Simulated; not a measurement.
**Thallium, diamond: r²SCAN0 after r²SCAN**

How do the levels change when part of the exchange is made exact, and what does it cost? Spin polarisation is left out. The geometry was relaxed under r²SCAN beforehand and is kept. Exact exchange is dear, so the k-mesh is coarse, and r²SCAN is run on the same mesh for comparison.

Program: an electronic-structure code. Level of theory: DFT, plane waves (500 eV) with PBE-made PAW files, scalar-relativistic; functionals as named at each step. These are calculated values, not measurements.

### 1 The starting structure

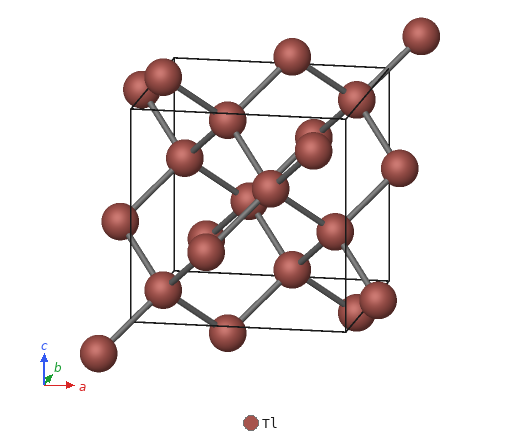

The structure, seen slightly off an axis (thallium brown). The conventional cell is drawn; the run uses a primitive one. Any atoms on the faces are drawn again on the opposite ones, and bonded neighbours outside are added.

Structure file:

```cif
data_structure
_symmetry_space_group_name_H-M 'P 1'
_symmetry_Int_Tables_number 1
_cell_length_a 4.9175
_cell_length_b 4.9175
_cell_length_c 4.9175
_cell_angle_alpha 60.000
_cell_angle_beta 60.000
_cell_angle_gamma 60.000
_cell_volume 84.08
loop_
_atom_site_label
_atom_site_type_symbol
_atom_site_fract_x
_atom_site_fract_y
_atom_site_fract_z
_atom_site_occupancy
Tl1 Tl 0.12500 0.12500 0.12500 1
Tl2 Tl 0.87500 0.87500 0.87500 1
```

### 2 r²SCAN on the coarse mesh

The run with r²SCAN.

Input file input.yaml:

```yaml
crystal:
  lattice:
    - [0.0, 3.4771956622, 3.4771956622]
    - [3.4771956622, 0.0, 3.4771956622]
    - [3.4771956622, 3.4771956622, 0.0]
  atoms:
    - { symbol: Tl, position: [0.125, 0.125, 0.125] }
    - { symbol: Tl, position: [0.875, 0.875, 0.875] }
hamiltonian:
  xc: r2scan
  pseudopotentials:
    kind: paw
    paw:
      Tl: "pseudopotentials/Tl.paw"
basis:
  ecutwfc: 500
  fft_grid_basis: typed
kpoints:
  mp_grid: { grid: [4, 4, 4], shift: [0, 0, 0] }
magnetization:
  spin_polarized: false
scf:
  occupations: { method: fermi_dirac, width: 0.1 }
```

Launch:

```bash
dft run input.yaml --threads 4 --pin off --max-ram 8192MiB --backend cpu --events-out ev --progress --plain --runs-dir out
```

What it wrote, cut to the lines that bear on the results:

```text
Warning: RAYON_NUM_THREADS=4 ignored (pool sized by the plan → 4); use --threads N
[...]
Pseudopotentials: kind: paw
Pseudopotential: Tl, paw, valence charge 13, recommended cutoff 500 eV (meta_gga), <dir>
Functional definition: r2SCAN
[...]
Crystal: 2 atoms, lattice volume = 84.085 Å³
Basis set: ecut = 500 eV, 2109 PW (Γ), exchange–correlation on 144×144×144 points (64 copies of the dense FFT grid, shifted against one another)
Bands: 17, of which v1, the nominal top of the filled ones, is band 13 counted from 1 (12 counted from 0)
Symmetry: 48 space group operations
Space group: Fd-3m (ITA 227), of the structure as read, at distance tolerance 4.4e-5 Å
k-points: 8 of 64
[...]
SCF iter   1: F=—  HF=-22916.515858 eV  |F-HF|=—  |Δ(HF+E_count)|=         —  Δρ=6.58e-3  dr2=2.63e-2  dr2_τ=1.46e-2  ethr=1.77e-3  ⟨swp⟩=5.8  Hψ=751  notcnv=0
[...]
SCF iter   6: F=-22916.504817 eV  HF=-22916.504817 eV  |F-HF|=5.96e-9  |Δ(HF+E_count)|=   2.38e-7  Δρ=1.60e-6  dr2=1.73e-9  dr2_τ=5.24e-11  ethr=3.85e-10  ⟨swp⟩=2.5  Hψ=276  notcnv=0
[...]
SCF converged after 6 iterations
Free energy (F): -22916.504817 eV
[...]
E sigma→0 (E₀):  -22916.477220 eV
Entropy (-TS):   -0.055193 eV (-27.597 meV/atom)
Fermi energy:    5.833366 eV
[...]
```

Wall time 0.77 s (4 threads of Arm Neoverse V1, shared host); peak memory 0.44 GiB.

### 3 r²SCAN0, coarse mesh

The run with r²SCAN0.

input.yaml, as its differences from that of step 2:

```diff
@@ -9,3 +9,3 @@
 hamiltonian:
-  xc: r2scan
+  xc: r2scan0
   pseudopotentials:
```

Launch:

```bash
dft run input.yaml --threads 4 --pin off --max-ram 8192MiB --backend cpu --events-out ev --progress --plain --runs-dir out
```

What it wrote, cut to the lines that bear on the results:

```text
Warning: RAYON_NUM_THREADS=4 ignored (pool sized by the plan → 4); use --threads N
[...]
[... 2 set-up lines as earlier in the session ...]
Functional definition: r2SCAN0
[...]
Crystal: 2 atoms, lattice volume = 84.085 Å³
Basis set: ecut = 500 eV, 2109 PW (Γ), exchange–correlation on 144×144×144 points (64 copies of the dense FFT grid, shifted against one another)
Bands: 17, of which v1, the nominal top of the filled ones, is band 13 counted from 1 (12 counted from 0)
[... 2 set-up lines as earlier in the session ...]
k-points: 8 of 64
[...]
SCF iter   1: F=—  HF=-22916.511354 eV  |F-HF|=—  |Δ(HF+E_count)|=         —  Δρ=6.43e-3  dr2=2.52e-2  dr2_τ=1.40e-2  ethr=1.77e-3  ⟨swp⟩=8.1  Hψ=625  notcnv=0
[...]
Frozen-core exchange: fock
[...]
hybrid outer 2: dexx = +3.599e-7 eV, tail = 1.20e-7 eV, Δε = 2.61e-3 eV (about 2.99e-4 eV left of the loop's levels)
hybrid SCF converged: 2 outer / 10 inner (+7 warm-up), last move |dexx| = 3.60e-7 eV, tail = 1.20e-7 eV
Stability not checked: this state was not tested for a lower state beside it, because the functional holds exact exchange (a hybrid, or Hartree-Fock), whose exchange loop this test does not read (fock_operator; see scf.lower_state_search)
Free energy (F): -22911.072659 eV
Frozen-core exchange: fock
[...]
E sigma→0 (E₀):  -22911.046908 eV
Entropy (-TS):   -0.051502 eV (-25.751 meV/atom)
Fermi energy:    5.838283 eV
[...]
--- Band table (eV; the first three rows and the last of 8) ---
  k-point 0: bands = ["-8.8778", "-8.8778", "-8.8778", "-8.7928", "-8.7928", "-8.1613", "-8.1613", "-8.1613", "-8.0718", "-8.0718", "-5.0403", "4.4840", "8.5915", "8.5915", "8.5915"]
[...]
  guard bands above this table: 2 of the run's 17 bands. The solve was not asked for them (output.publish_guard_bands: true or output.eigenvalues: true publishes all)
```

Run time: 7 s. Hardware: 4 threads of Arm Neoverse V1, shared host; peak memory 1.3 GiB.

### 4 The functionals compared

| functional | gap on the mesh | Fermi energy (eV) | SCF cycles | exchange loops | CPU time |
| --- | --- | --- | --- | --- | --- |
| r²SCAN | none (levels filled in part) | 5.833 | 6 | - | 2.3 s |
| r²SCAN0 | none (levels filled in part) | 5.838 | 17 | 2 | 22 s |

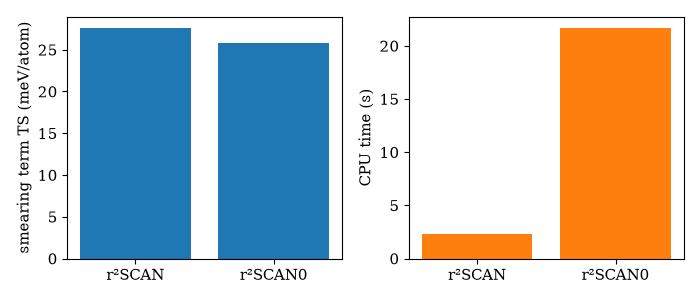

Smearing term and CPU time by functional.

### 5 Results

| quantity | value |
| --- | --- |
| r²SCAN: gap | none (levels filled in part) |
| r²SCAN0: gap | none (levels filled in part) |
| r²SCAN0: SCF cycles, exchange loops | 17, 2 |
| r²SCAN0: CPU time over that of r²SCAN | 9.3 |
| r²SCAN0: relative to hcp | +432 meV/atom |

**Reading.** Both r²SCAN and r²SCAN0 leave levels filled in part. The hybrid took 9.3 times as much CPU time as r²SCAN on the same settings. The exchange operator of r²SCAN0 was renewed in 2 outer loops. The dense-mesh value adds +47.5 meV/atom, the change that r²SCAN shows between the coarse mesh and its own dense run (not shown). Under r²SCAN0 it lies 432 meV/atom above hcp (computed apart in the same way); on such meshes a few tens of meV are uncertain for metals. The total energies in the logs cannot be compared from one functional to another.
